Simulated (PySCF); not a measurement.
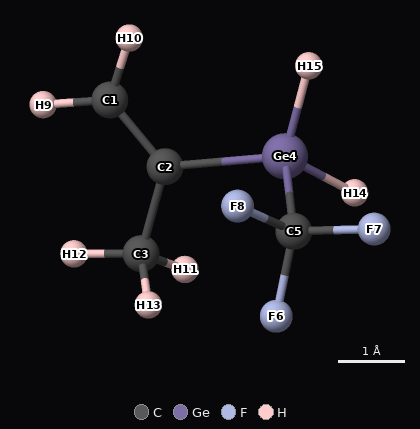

Figure 1. The structure as given in the input (ball-and-stick view, seen at a tilt; atoms are numbered from 1 in the order of the input). Sticks mark near contacts.

**NMR shielding calculation of C$_{4}$H$_{7}$F$_{3}$Ge**

System: C$_{4}$H$_{7}$F$_{3}$Ge, SMILES C=[C](C)[GeH2][C](F)(F)F.
Method: GIAO PBE0/pcSseg-1 NMR shielding, non-relativistic, gas phase (PySCF 2.14.0).

The geometry comes from this level: GFN2-xTB. Figures and captions count atoms from 1; the log counts them from 0 in places.

Input file
```
{"job": {"kind": "nmr", "xc": "PBE0", "basis": "pcSseg-1"}, "charge": 0, "multiplicity": 1}
C     -1.865615     0.695736     0.790527
C     -0.987868     0.209787    -0.074598
C     -1.268183    -0.954811    -0.968949
Ge     0.811937     0.986086    -0.213252
C      2.116798    -0.346926     0.540271
F      2.090983    -1.523848    -0.115938
F      3.387249     0.090966     0.481914
F      1.870147    -0.629599     1.832958
H     -2.850558     0.269823     0.904496
H     -1.631938     1.540198     1.419792
H     -1.132052    -0.665471    -2.011961
H     -2.282845    -1.321969    -0.833231
H     -0.568649    -1.765350    -0.760472
H      1.297410     1.196544    -1.620762
H      1.008772     2.226822     0.607293
```

The first line tells a small driver script what to run in PySCF; the rest is the geometry in Å.

Hardware: 1 CPU thread, shared host.

Launch command:
```bash
OMP_NUM_THREADS=1 python <driver script> task.json out
```

The program's output
```
coarse grid: 61344 points
cycle   1  E = -2531.9789459158  dE =  3.019e-01  |g| = 1.204e+00  |ddm| = 3.538e+00
cycle   2  E = -2531.8045658072  dE =  1.744e-01  |g| = 1.574e+00  |ddm| = 1.358e+00
cycle   3  E = -2532.1498060260  dE = -3.452e-01  |g| = 1.507e-01  |ddm| = 8.859e-01
cycle   4  E = -2532.1528511033  dE = -3.045e-03  |g| = 6.254e-02  |ddm| = 1.052e-01
cycle   5  E = -2532.1533001317  dE = -4.490e-04  |g| = 1.106e-02  |ddm| = 3.785e-02
cycle   6  E = -2532.1533216174  dE = -2.149e-05  |g| = 5.448e-03  |ddm| = 1.179e-02
cycle   7  E = -2532.1533286780  dE = -7.061e-06  |g| = 8.741e-04  |ddm| = 4.822e-03
final grid: 130288 points
cycle   8  E = -2532.1532784756  dE =  1.609e-07  |g| = 1.302e-03  |ddm| = 2.626e-03
cycle   9  E = -2532.1532776973  dE =  7.783e-07  |g| = 2.228e-03  |ddm| = 2.930e-03
cycle  10  E = -2532.1532788803  dE = -1.183e-06  |g| = 1.745e-04  |ddm| = 1.763e-03
cycle  11  E = -2532.1532788867  dE = -6.423e-09  |g| = 3.456e-05  |ddm| = 1.617e-04
cycle  12  E = -2532.1532788869  dE = -1.719e-10  |g| = 2.773e-06  |ddm| = 2.823e-05
```

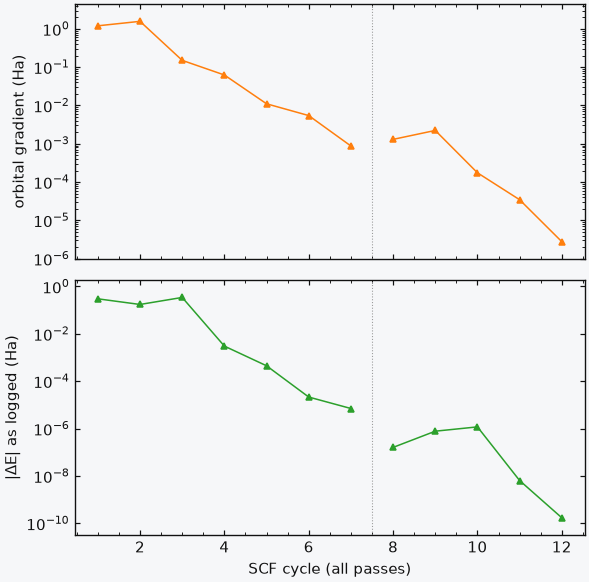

Figure 2. Convergence of the self-consistent field: orbital gradient and size of the energy change against the SCF cycle. The dotted line marks the change from a coarse to the final integration grid. The first 7 cycles use a coarse grid, the final grid takes over at cycle 8, and the field converges after 12 cycles in all.

```
converged SCF energy = -2532.1532788869

GIAO shielding tensors (ppm)
atom      isotropic    diamagn.    paramagn.     s11        s22        s33       span
  0 C       50.059     252.636    -202.577    -63.960     70.365    143.772    207.732
  1 C       37.776     264.552    -226.776    -70.703     20.593    163.437    234.140
  2 C      158.879     246.550     -87.671    144.512    146.221    185.905     41.393
  3 Ge    1479.015    2755.124   -1276.109   1405.228   1469.241   1562.577    157.349
  4 C       46.037     249.505    -203.467     40.339     41.279     56.494     16.155
  5 F      240.100     476.413    -236.313    143.391    245.253    331.656    188.265
  6 F      237.361     471.831    -234.470    140.257    244.590    327.236    186.979
  7 F      238.391     475.894    -237.503    139.860    247.018    328.295    188.434
  8 H       25.458      30.653      -5.195     22.051     24.819     29.504      7.452
  9 H       25.932      31.476      -5.544     22.115     23.877     31.804      9.689
 10 H       29.526      29.324       0.202     25.312     28.385     34.881      9.569
 11 H       29.590      29.848      -0.258     25.771     27.556     35.442      9.671
 12 H       29.180      30.351      -1.171     24.006     29.998     33.536      9.530
 13 H       27.237      28.719      -1.482     21.413     22.281     38.018     16.605
 14 H       27.410      29.064      -1.654     21.184     22.609     38.438     17.254
```

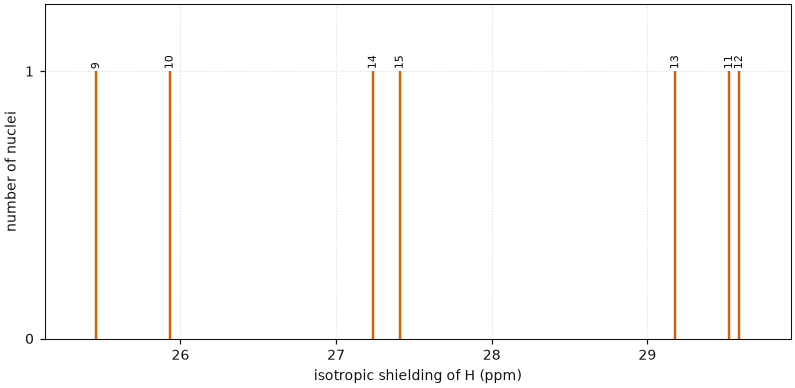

Figure 3. Isotropic shieldings of the hydrogen nuclei in this fixed geometry, labelled by atom number; shielding grows to the right, so chemical shift grows to the left. The least shielded is H9 (25.5 ppm), the most shielded H12 (29.6 ppm).

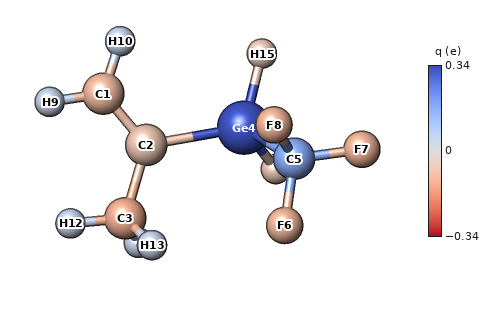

Figure 4. Hirshfeld charges, as the colour of each atom (ball-and-stick view, seen at a tilt; atoms are numbered from 1 in the order of the input). By element: C −0.12 to +0.17, Ge +0.32, F −0.11 to −0.10 and H −0.06 to +0.05 e.

Key numbers

| quantity | value |
| --- | --- |
| outcome | converged |
| total energy | −2532.153279 hartree |
| HOMO | −7.93 eV |
| LUMO | −0.48 eV |
| dipole moment | 2.76 D |
| isotropic shielding, C | 37.8 to 158.9 ppm |
| isotropic shielding, Ge | 1479.0 ppm |
| isotropic shielding, F | 237.4 to 240.1 ppm |
| isotropic shielding, H | 25.5 to 29.6 ppm |
| wall time | 25 s |
| peak memory | 0.93 GiB |

Spin–orbit coupling is left out, which matters for the heavy atoms.

Hardware used: one thread of AMD EPYC 7R13. The machine was shared with other jobs.
